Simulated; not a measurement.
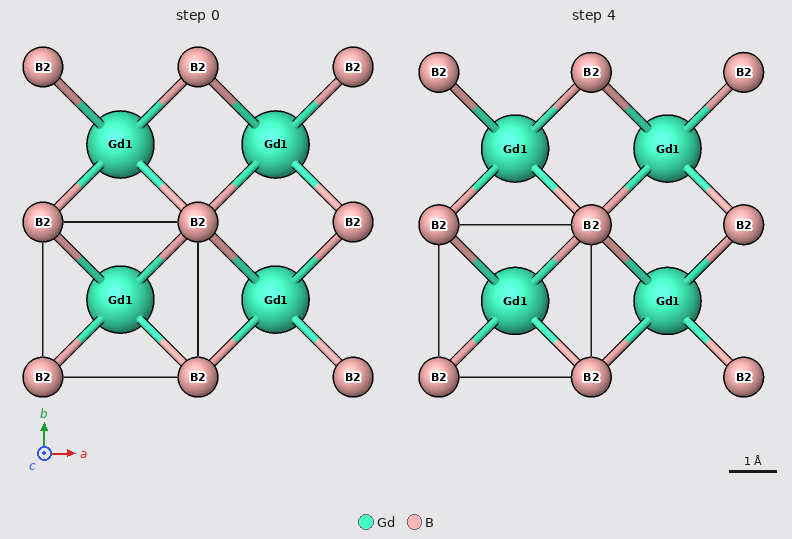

The structure of a crystal of GdB (a generated structure, set up in Pm-3m) (coarse preliminary run) before (left) and after (right) a relaxation, at one scale.

Style: ball-and-stick. Shown: the cell of the calculation, repeated 2 × 2 × 1 with one cell outlined, along the c axis.

Method: DFT PBE, scalar-relativistic, plane waves, PAW. Set-up: plane-wave cutoff 420 eV; k-point mesh 6 × 6 × 6; occupations gaussian; smearing width 0.1 eV; collinear spin; cell and atoms relaxed; force threshold 0.04 eV/Å; at most 70 steps.

> Summarise the run.

The atoms keep their places relative to the cell (all moves are under 0.005 Å). The volume changes by −5.1 %, with a = b = c 3.303 → 3.245 Å (−1.7 %). Near-neighbour distances that change, for instance: Gd1–Gd1 3.303 → 3.245 Å, Gd1–B2 2.860 → 2.811 Å. The space group stays Pm-3m (No. 221). Over 2 accepted moves (4 points after the start) the energy falls by 13.2 meV per atom. All forces vanish by symmetry, so only the cell relaxes. Pressure: −4.33 GPa at the start and −0.04 GPa at the end. The line search rejected the trial step at point 1 of the run. At 1 point the geometry stayed and the basis and grid were re-selected for the new cell (energy shift of 0.4 meV per atom at most each time). The run took 5.8 s on 1 thread of Intel(R) Xeon(R) 6975P-C (Granite Rapids) (shared host), peak memory 0.37 GiB.
